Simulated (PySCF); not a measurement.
**C4H8F2Si: density, localisation and related maps**

Input file:

```
{"job": {"kind": "nmr", "xc": "PBE0", "basis": "pcSseg-1"}, "charge": 0, "multiplicity": 1}
F     -0.173189    -1.124932    -1.718809
C     -0.771684    -0.858902    -0.489719
C     -1.019819     0.642150    -0.384929
C      0.324403     1.340662    -0.180127
C      1.023132     0.694533     1.015201
F      2.383344     0.925208     0.986593
Si     0.524396    -1.162625     0.893490
H     -1.707998    -1.437343    -0.435560
H     -1.542076     1.008629    -1.283042
H     -1.688968     0.828233     0.474781
H      0.220882     2.430482    -0.060863
H      0.952319     1.165793    -1.069008
H      0.628935     1.125741     1.954754
H      1.637229    -2.055329     0.469265
H     -0.102644    -1.663423     2.154921
```

Run with:

```sh
OMP_NUM_THREADS=1 python probes_run.py task.json out
```

Geometry: PBE0-D3(BJ)/def2-SVP.

The calculation used PBE0/pcSseg-1, SCF density, gas phase, non-relativistic (PySCF).

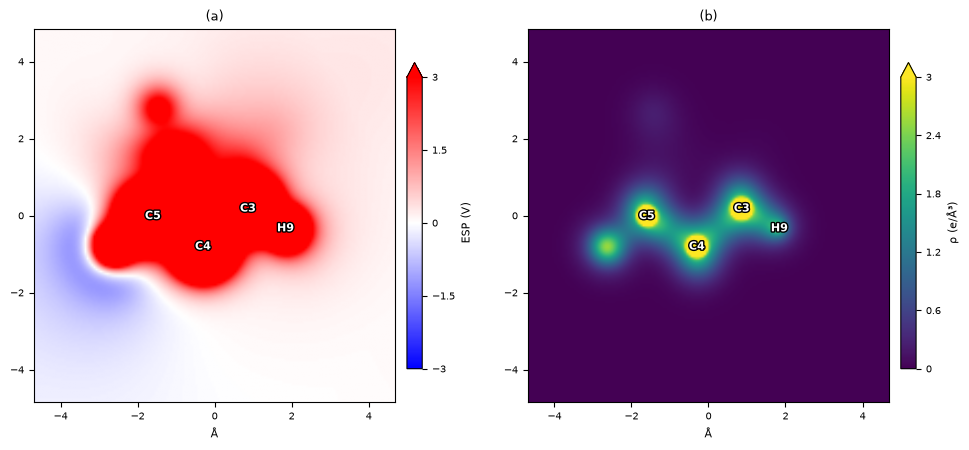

Figure 1. (a) electrostatic potential; (b) total electron density on the plane of atoms C4, C3 and H9.

Question: Read the bonding off the picture.

Answer: The plane passes through C and H nuclei. C–C (1.53 Å): ρ at the midpoint is about 1.6 e/Å³. C–H (1.10 Å): the density is about 1.9 e/Å³ at the midpoint. In this plane, outside the dense part of the molecule, the potential is most negative (−1.2 V) near F6, which lies off the plane.

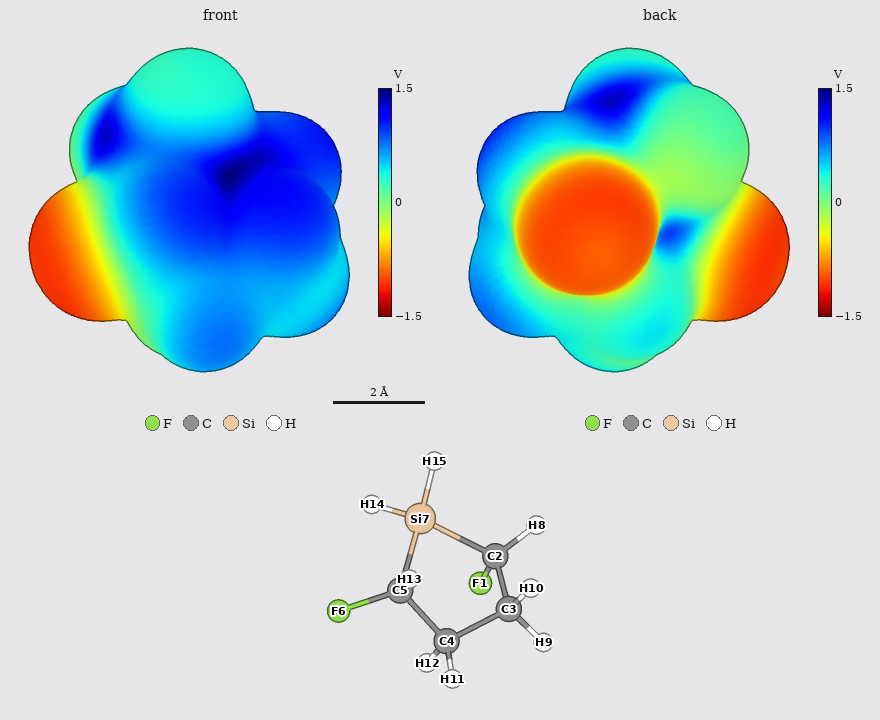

Figure 2. The electrostatic potential painted on the density surface at 0.002 e/bohr³, seen from the front and from behind; the colour scale runs from red (negative) to blue (positive). The bare structure is drawn below in the same view.

Question: Which sites attract a positive test charge, and which a negative one?

Answer: A positive charge is drawn to the negative regions and a negative charge to the positive ones. The most negative region (about −1.1 V) lies over F1 and F6, the most positive (about +1.4 V) over Si7.

Cost: the PBE0/pcSseg-1 NMR shielding run behind this (15 atoms in its input) took 28 s of wall time on one thread of Arm Neoverse V1, with a peak memory of 0.78 GiB. The host was shared with other jobs.
